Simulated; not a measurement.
# Calculations on Ge2H6OCl2

**1. Relaxation**

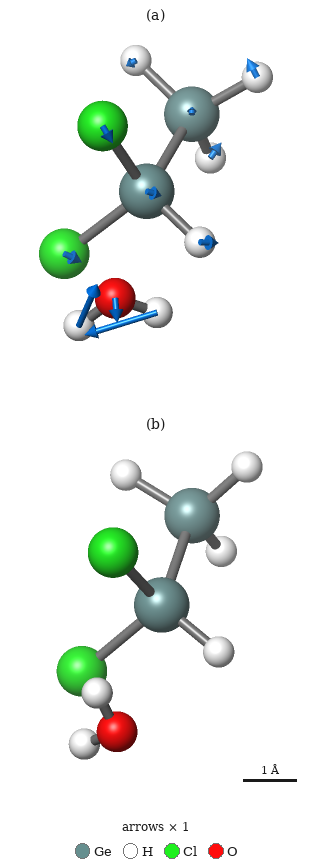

The structure of Ge2H6OCl2 before (top) and after (bottom) a relaxation, at one scale. The blue arrows give the displacements, at their true length.

Style: ball-and-stick. Shown from a free direction.

The run was meant to prepare an end point of a later path (reaction) calculation, from a guessed geometry; whether the relaxed structure still is that end point isn't judged here.

All numbers below come from RHF/def2-SVP. Set-up: no spin polarisation; force threshold 0.03 eV/Å; at most 50 steps.

**What changed between the two?**

The energy falls by 0.317 eV in 24 accepted moves (32 points after the start). The largest force component goes from 1.2 to 0.017 eV/Å. The line search rejected the trial steps at points 7, 9, 13, 17, 23, 24, 26, 31 of the run, counted from 0. The forces were under the threshold at step 22 (counted from 0), but the run went on from there. An H atom moves most after the best rigid fit: 1.47 Å. Largest moves by element: H 1.47 Å, O 0.48 Å, Cl 0.41 Å, Ge 0.35 Å. Some distances before and after: H–O 0.967 → 0.946 Å, Ge–H 1.539 → 1.518 Å, Cl–Ge 2.158 → 2.179 Å, Ge–Ge 2.455 → 2.450 Å. Among the angles between lasting bonds that change: H–Ge–Ge 115.6° → 119.1°, Cl–Ge–Cl 109.2° → 106.5°, H–Ge–Cl 110.3° → 107.7°.

Limits of the set-up: Hartree-Fock leaves out electron correlation.

**2. Relaxation**

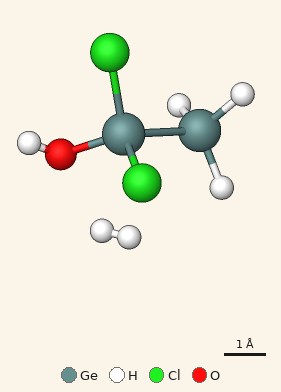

Starting structure of Ge$_{2}$H$_{6}$OCl$_{2}$. The picture is a ball-and-stick view, seen at a tilt.

The run was meant to prepare an end point of a later path (reaction) calculation, from a guessed geometry; whether the relaxed structure still is that end point isn't judged here.

Theory: RHF/def2-SVP.

Input
```yaml
crystal:
  periodic: [false, false, false]
  atoms:
    - { symbol: Ge, position_ang: [-0.475701, -0.045406, -0.59992] }
    - { symbol: H, position_ang: [0.254371, 0.956929, 1.867908] }
    - { symbol: Ge, position_ang: [1.964152, -0.232239, -0.543955] }
    - { symbol: H, position_ang: [2.321222, -1.66796, -0.161778] }
    - { symbol: H, position_ang: [2.441111, 0.090581, -1.9593] }
    - { symbol: H, position_ang: [2.533354, 0.765899, 0.460651] }
    - { symbol: Cl, position_ang: [-1.139418, 2.008686, -0.735834] }
    - { symbol: Cl, position_ang: [-1.192628, -0.993791, -2.420193] }
    - { symbol: O, position_ang: [-1.335527, -0.850118, 0.705043] }
    - { symbol: H, position_ang: [-2.235057, -1.100449, 0.541997] }
    - { symbol: H, position_ang: [-0.178278, 0.438168, 2.088282] }
basis:
  gaussian: { orbitals: def2-SVP }
hamiltonian:
  xc: hf
relax:
  f_tol: 0.03
  max_steps: 50
```

Launched with:
```bash
dft run input.yaml --threads 4 --pin off --max-ram 5120MiB --backend cpu --events-out ev --progress --plain --runs-dir out
```

Question: Where does the relaxation end?

Answer: The energy falls by 0.268 eV in 25 accepted moves (26 points after the start). Largest force component: 1.2 eV/Å at the start, 0.029 eV/Å at the end. The line search rejected the trial step at point 17 of the run, counted from 0. The forces were under the threshold at step 11 (counted from 0), but the run went on from there. The largest move after the best rigid fit is that of H2, 2.02 Å. By element the largest moves are H 2.02 Å, Cl 0.95 Å, O 0.51 Å, Ge 0.44 Å. Among the contacts that change: H2–H11 0.711 → 0.748 Å, Ge1–O9 1.758 → 1.746 Å, Ge1–Cl8 2.174 → 2.166 Å, Ge1–Ge3 2.448 → 2.441 Å. Bond angles that change, for instance: Ge3–Ge1–O9 115.8° → 110.9°, Ge3–Ge1–Cl8 108.3° → 112.3°, Cl8–Ge1–O9 105.1° → 107.6°. Among other motions, groups turn about Ge1–O9 by about 20°. Cost: 63 s on 4 threads of Arm Neoverse V1, with other jobs on the host, peak memory 0.44 GiB.

Final geometry:

```xyz
11

Ge   -0.4137   -0.0808   -1.0346
H    -0.1974    0.4874    3.7766
Ge    2.0208   -0.1934   -0.9019
H     2.4082   -1.5984   -0.4393
H     2.5702    0.0893   -2.3009
H     2.4987    0.8644    0.0933
Cl   -1.1097    1.8681   -1.6749
Cl   -1.2242   -1.4937   -2.4618
O    -1.1397   -0.4211    0.5164
H    -2.0843   -0.4159    0.5858
H    -0.3713    0.2644    3.0842
```

The end point in the same view:

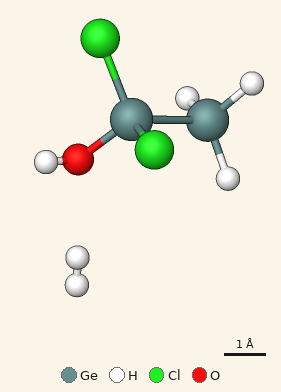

Limits of the set-up: the start holds two separate molecules, 2.2 Å apart at their closest, whose relative position is a soft coordinate and is computed without a dispersion correction; Hartree-Fock leaves out electron correlation.

**3. Path**

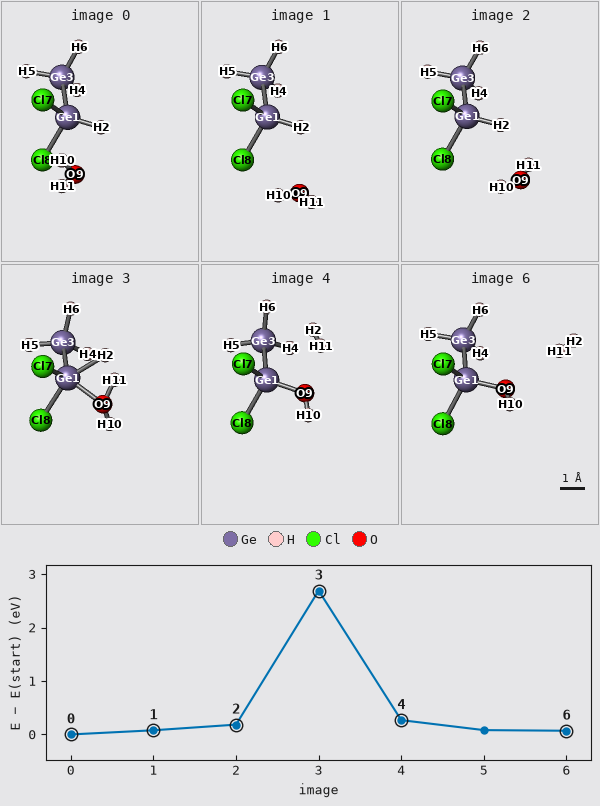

NEB run on Ge2H6OCl2, made up at the start of Ge₂H₄Cl₂ and H₂O. Images are numbered from 0 (start) to 6 (end). The picture is a ball-and-stick view, seen from a free direction.

Level of theory: RHF/def2-SVP. Settings: 5 movable images; climbing image; force threshold 0.05 eV/Å; iteration limit 60; starting path through a guess of the saddle point.

### Read off the barrier and say what moves.

The highest point, image 3, lies 2.69 eV above the start and 2.62 eV above the end; the end is at +0.07 eV relative to the start. Breaking: Ge1–H2 (1.52 → 1.92 at the top → 4.85 Å), O9–H11 (0.95 → 1.14 at the top → 2.77 Å). Forming: Ge1–O9 (3.48 → 1.90 at the top → 1.75 Å), H2–H11 (3.32 → 1.10 at the top → 0.75 Å). The band converged in 46 iterations, with a climbing image at the top. At the top, the vibrational analysis gives one imaginary mode (1889i cm⁻¹), as a transition state must have.

Limits of the set-up: the start holds two separate molecules, 2.9 Å apart at their closest, whose relative position is a soft coordinate and is computed without a dispersion correction; Hartree-Fock leaves out electron correlation.
